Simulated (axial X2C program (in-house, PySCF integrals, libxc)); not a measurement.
**Relativistic diatomic calculation for HsN⁻**

HsN⁻, single determinant with M_S = 1 and |Λ| = 3 (not the lowest found). Computed at this level: PBE0, spin-free X2C-1e, Hs dyall-acv3z, N dyall-av3z (cores contracted) (axial X2C program (in-house, PySCF integrals, libxc)).

## Input file
```
{"zs": [108, 7], "q": -1, "bas": ["dyall-acv3z", "dyall-av3z"], "levels": ["PBE0", "HF", "BLYP"], "cc": true, "r0": 1.85, "thr": -2.0, "nmax": 90, "npts": 10, "nst": 2, "ntry": 6}
```

The line is the task of a batch: nuclear charges, charge, bases, the levels to run, a first guess of the distance and further settings. This report covers PBE0 without spin-orbit coupling. The log is that of the reference distance 1.705 Å, started from orbitals converged before.

The run was one of a batch that the task file lists, launched with:
```bash
python <driver script> task.json out
```

## Output
```
spin-free X2C-1e  PBE0
basis functions 287  fitting functions 1280  grid points 5074
iter        total energy     max residual
   1     -42670.427721792     1.10e-05
   2     -42670.427721795     1.56e-05
   3     -42670.427721801     1.10e-05
   4     -42670.427721803     9.70e-06
converged
one-electron -58000.90884171  Coulomb 15768.23833900  exact exchange -164.78858478  xc functional -507.60674073  nuclear repulsion 234.63810643
```

## The points of the curve

```csv
R (Å),E (hartree),"dipole (D; origin at the first atom, positive when the second is positive)",highest filled (eV),lowest empty (eV)
1.603,−42670.415771,−1.99,0.83,1.44
1.654,−42670.425539,−2.38,0.87,1.53
1.705,−42670.427722,−2.80,0.88,1.61
1.765,−42670.423143,−3.31,0.85,1.68
1.824,−42670.413021,−3.81,0.78,1.74
```

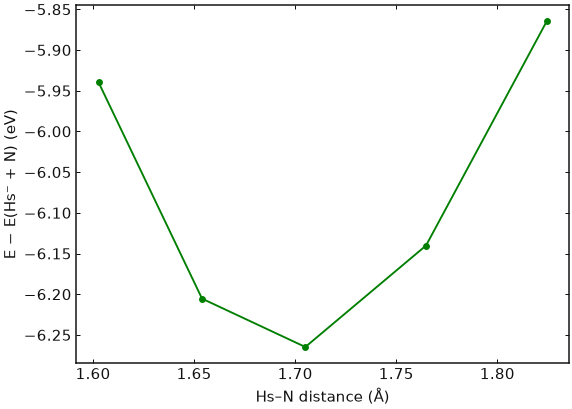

Fig. 1: Energy at 5 bond lengths, for one set of occupations held fixed; the line joins the points. A polynomial of degree 3 through 5 points gives rₑ = 1.697 Å, ωₑ = 1125 cm⁻¹ and Bₑ = 0.4399 cm⁻¹. The minimum lies 6.27 eV below Hs⁻ + N, each computed as one determinant at the same level.

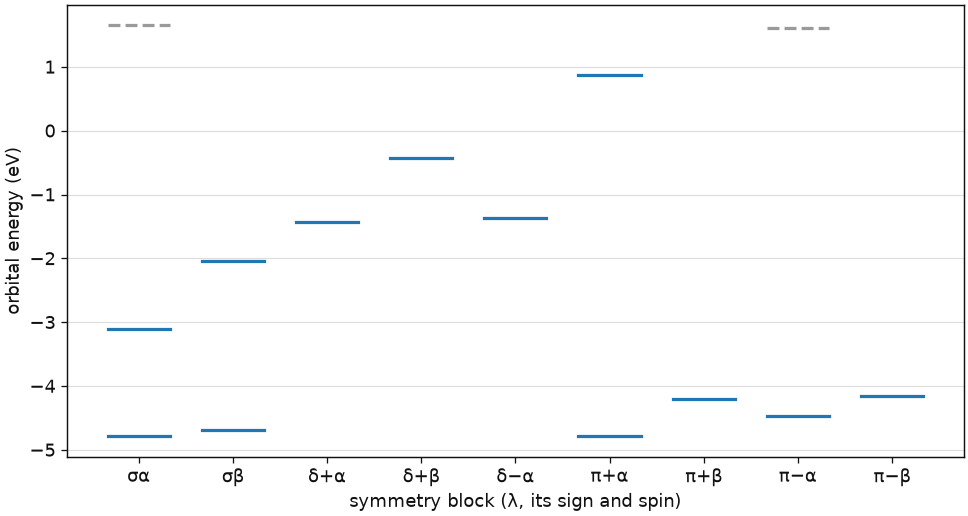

Fig. 2: Orbital energies near the frontier at 1.71 Å, filled (solid) and empty (dashed); a label such as π−α means λ = −1 and α spin. The highest filled orbital (π+α; 46 % Hs p, 26 % Hs d) lies at 0.88 eV, the lowest empty one (π−α; 99 % Hs p) at 1.61 eV. A filled level above zero is held only by the finite basis .

## Results in brief

- outcome: converged; a filled level lies above zero
- bond length rₑ: 1.697 Å
- ωₑ: 1125 cm⁻¹
- energy at the minimum: −42670.42780 hartree
- depth below the fragments: 6.27 eV
- largest ⟨S²⟩ along the curve: 2.02
- hardware: 1 thread of AMD EPYC (Zen 5), 192 GiB of memory available, shared host
- wall time: 6.3 s
- peak memory: 0.95 GiB

## Remarks

The highest filled level (PBE0, up to 0.88 eV) lies above zero. That is common for anions, where the functional's self-interaction leaves the outer electrons unbound; only the finite basis holds them, so such levels depend on it. Limits: 5 of the 10 points asked for were kept.
